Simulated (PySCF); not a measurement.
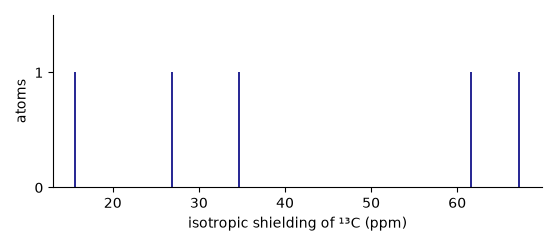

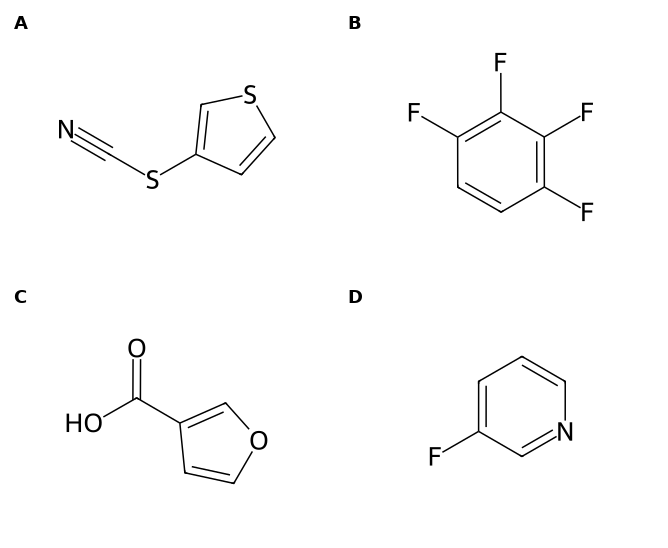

The sticks are computed shieldings of one of the molecules, for one fixed geometry (PBE0-D3(BJ)/def2-SVP) without averaging over rotations. Low shielding means a high chemical shift. Method: GIAO ωB97X-D/pcSseg-1 NMR shielding, non-relativistic, IEF-PCM chloroform (PySCF 2.14.0).

### Match the spectrum to a structure.

C, `O=C(O)c1ccoc1`. Its 5 C atoms give lines at 15.7, 26.8, 34.7, 61.6, 67.2 ppm.

Timing: 4 timed runs behind this (wB97X-D/pcSseg-1 NMR shielding; inputs of 11 to 12 atoms) took 27 to 90 s of wall time each, on one thread (processor not recorded).
